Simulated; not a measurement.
**Single-point calculation, with input and output: Ga₂Sb (charge +1)**

- system: Ga₂Sb, charge +1, multiplicity 3
- method: UHF, rpa/def2-TZVPD

The geometry comes from this level: r2SCAN-D4/def2-TZVP.

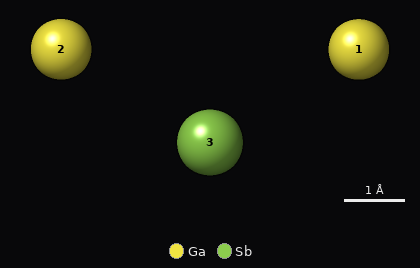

Figure 1. The input geometry (ball-and-stick view, seen on its broad side; atoms are numbered from 1 in the order of the input).

Input file
```yaml
crystal:
  periodic: [true, true, true]
  atoms:
    - {symbol: Ga, position_ang: [0.684558, 2.475596, 0.102106]}
    - {symbol: Ga, position_ang: [-1.575125, -2.018693, 0.226901]}
    - {symbol: Sb, position_ang: [0.890567, -0.456904, -0.329008]}
basis:
  gaussian: {orbitals: def2-TZVPD}
total_charge: 1
magnetization: {spin_polarized: true, initial_magnetization: 2}
hamiltonian: {xc: {name: HF}}
correlation: {method: rpa, electrons: outside_noble_gas}
```

Hardware: 4 threads of Arm Neoverse V2, 23 GiB of memory available, shared host.

Launched with:
```bash
dft run in.yaml --threads 4 --pin off --events-out ev --progress --plain --max-ram 3916MiB
```

Output
```
Error: YAML parse error: error: line 2 column 3: crystal: missing field `lattice` (a structure is typed as `lattice` and `atoms`, a molecule's as `atoms` in Å alone, or read from a run's directory, `checkpoint`)
 --> <input>:2:3
  |
1 | crystal:
2 |   periodic: [true, true, true]
  |   ^ crystal: missing field `lattice` (a structure is typed as `lattice` and `atoms`, a molecule's as `atoms` in Å alone, or read from a run's directory, `checkpoint`)
3 |   atoms:
4 |     - {symbol: Ga, position_ang: [0.684558, 2.475596, 0.102106]}
  |
```

What the run reported

- outcome: refused by the program

What went wrong

A setting was made wrong on purpose: periodic. The program refused the input: “YAML parse error: error: line 2 column 3: crystal: missing field `lattice` (a structure is typed as `lattice` and `atoms`, a molecule's as `atoms` in Å alone, or read from a run's directory, `checkpoint`) --> <input>:2:3 | 1 | crystal: 2 | periodic: [true, true, true] | ^ crystal: missing field `lattice` (a structure …”

The run behind this (3 atoms in its input) lasted 0.05 s of wall time on 4 threads of Arm Neoverse V2. The machine was shared with other jobs. The program was a development build.
